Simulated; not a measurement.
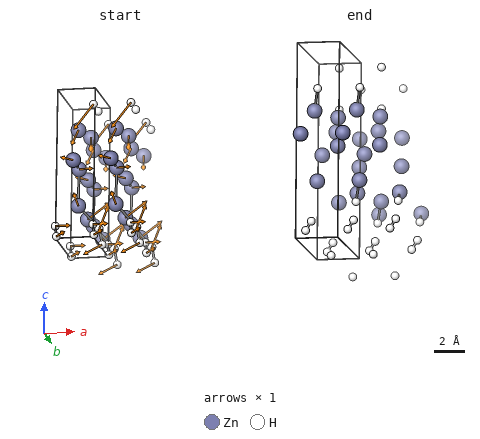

The structure of solid ZnH (a generated structure, set up in P1) (coarse preliminary run) before (left) and after (right) a relaxation, at one scale. The orange arrows give the displacements (the part carried along by the change of the cell is left out), at their true length.

Style: ball-and-stick. Shown: the cell of the calculation, repeated 2 × 2 × 1 with one cell outlined, from a free direction.

Level of theory: DFT PBE, scalar-relativistic, plane waves, PAW. (plane-wave cutoff 420 eV; k-point mesh 8 × 4 × 2; occupations gaussian; smearing width 0.2 eV; no spin polarisation; cell and atoms relaxed; force threshold 0.025 eV/Å; at most 60 steps)

### Summarise the run.

The run was cut off at its time limit before the relaxation converged, so the last structure is only a point on the way. The atom that moves furthest relative to the cell is an H atom (2.40 Å along [−3 −1 −1]). Largest moves by element: H 2.40 Å, Zn 2.13 Å. The drawn cell changes as follows: a 2.610 → 2.894 Å (+10.9 %), b 5.391 → 4.774 Å (−11.4 %), c 10.478 → 13.663 Å (+30.4 %), α 90.3° → 96.1°, β 89.1° → 88.9°, γ 89.8° → 77.2°; the volume changes by +24.0 %. Some distances before and after: H–H 1.105 → 4.295 Å, Zn–Zn 2.360 → 3.374 Å, H–Zn 2.190 → 3.048 Å, H–Zn 2.241 → 1.680 Å. New bonds form, among them: H–H (1.16 → 0.74 Å), H–Zn (2.24 → 1.68 Å), H–Zn (2.26 → 1.71 Å), H–Zn (2.28 → 1.73 Å). Bonds break, among them: Zn–Zn (2.36 → 3.37 Å). The space group stays P1 (No. 1). After 40 accepted moves (45 points after the start) the energy has fallen by 344 meV per atom. Largest force component: 1.1 eV/Å at the start, 0.25 eV/Å at the end. Pressure: −1.69 GPa at the start and 0.18 GPa at the end. The line search rejected the trial steps at points 14, 17, 31 of the run. At 2 points the geometry stayed and the basis and grid were re-selected for the new cell (energy shift of 4.2 meV per atom at most each time). Cost: 7.7 min on 1 thread of AMD EPYC 9R45 96-Core Processor (Zen 5) (shared host), peak memory 0.67 GiB.

Limits of the set-up: layers or molecules are held without a dispersion correction, so their spacing is unreliable.
